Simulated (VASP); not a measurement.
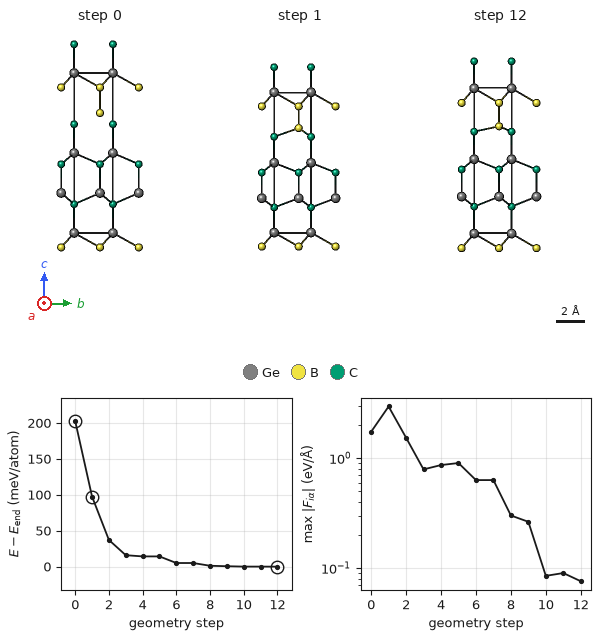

Frames of a relaxation of crystalline Ge₃B₂C₃ (a generated structure, set up in P3m1), marked on the history of the run. The picture is a ball-and-stick view of the cell of the calculation, seen along the a axis.

The run lets cell and atoms move.

The calculation used VASP 6.6.1, Kohn-Sham DFT of a periodic cell, PBE, VASP PAW PBE potentials, recommended.

The input:
```
SYSTEM = Ge3B2C3
PREC = Normal ; ENCUT = 520
EDIFF = 1E-4 ; ISMEAR = 0
SIGMA = 0.15 ; LREAL = .FALSE.
LASPH = .TRUE. ; NELM = 60
ALGO = Fast ; ISIF = 3
LWAVE = .FALSE. ; LCHARG = .FALSE.
GGA = PE ; IBRION = 2
NSW = 24 ; EDIFFG = -0.08
```

Command:
```bash
cat potpaw_PBE.64/Ge_d/POTCAR potpaw_PBE.64/B/POTCAR potpaw_PBE.64/C/POTCAR > POTCAR
mpirun -np 1 vasp_std > vasp.out
```

Describe the path.

The energy falls by 203 meV per atom in 12 geometry steps. Largest force component: 1.7 eV/Å at the start, 0.076 eV/Å at the end. Pressure: −18.51 GPa at the start and 0.43 GPa at the end. The atom that moves furthest relative to the cell is a C atom (0.18 Å along +c). Largest moves by element: C 0.18 Å, B 0.16 Å, Ge 0.08 Å. The volume changes by −15.5 %, with a = b 3.250 → 3.135 Å (−3.5 %), c 11.600 → 10.536 Å (−9.2 %). Some distances before and after: B–C 2.045 → 1.852 Å, B–B 1.856 → 1.693 Å, C–Ge 2.088 → 1.956 Å, C–Ge 2.045 → 1.950 Å. The space group stays P3m1 (No. 156). The volume changes by over a tenth within one run on a fixed set of plane waves, so the end point should be relaxed again from the new cell. It ran on 1 thread of Intel(R) Xeon(R) Platinum 8259CL CPU @ 2.50GHz (Skylake/Cascade Lake) (shared host). From step 0 to 1: a B atom moves most (0.07 Å), volume −20.8 %, energy −105 meV per atom. From step 1 to 12: a B atom moves most (0.14 Å), volume +6.7 %, energy −97.6 meV per atom.

```
step  E − E(0), meV/atom  largest force component, eV/Å  pressure, GPa  volume, Å³/atom
   0                0.00                         1.7351         -18.51           13.264
   1             -105.13                         2.9466          18.35           10.511
   2             -165.55                         1.5330           0.34           11.418
   3             -186.78                         0.7894           0.23           11.302
   4             -188.46                         0.8646           0.84           11.268
   5             -188.48                         0.9020           1.01           11.200
   6             -197.66                         0.6311           0.01           11.189
   7             -197.67                         0.6313           0.01           11.189
   8             -201.50                         0.3009           0.31           11.190
   9             -202.13                         0.2636           0.60           11.191
  10             -202.65                         0.0850          -0.91           11.237
  11             -202.65                         0.0902          -0.38           11.231
  12             -202.76                         0.0760           0.43           11.212
```

Limits of the set-up: without a dispersion correction the spacing of layers or molecules that only dispersion holds together is unreliable.

Cost: the PBE cell relaxation behind this (8 atoms in its input) took 4.1 min of wall time on one MPI rank of Intel Xeon Platinum 8259CL (Skylake/Cascade Lake). The machine was shared with other jobs, which can slow a run.
